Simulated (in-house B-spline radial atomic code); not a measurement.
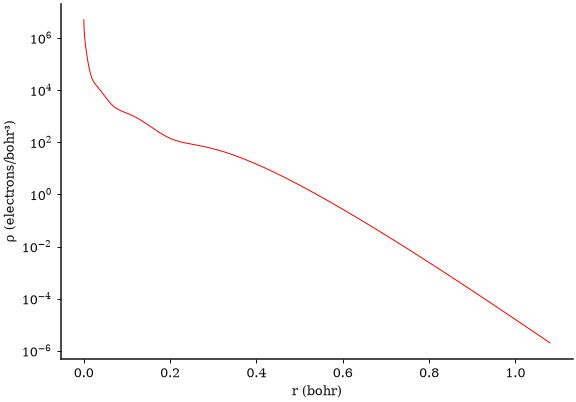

System: Pu⁵³⁺ (Z = 94, 41 electrons), configuration [Kr] 4d5 (open shells shared over both j by 2j + 1). All numbers are computed, not measured: Dirac-Coulomb exchange-only LDA (Slater), spherical fractional occupations, Fermi nucleus, basis-set limit (an in-house B-spline radial code).

The plot shows the electron density ρ(r) on a logarithmic scale.

Read the plot.

Answer. The density falls from 5.0×10⁶ electrons/bohr³ at the inner end (r = 0.00021 bohr) to 0.001 at r = 0.836 bohr, a common measure of the size of an atom or ion. The steps in the slope mark the shells; the radial density has its minima at 0.018, 0.073 and 0.23 bohr.

Cost: the calculation behind this took 1.2 s of wall time on one thread (processor not recorded).
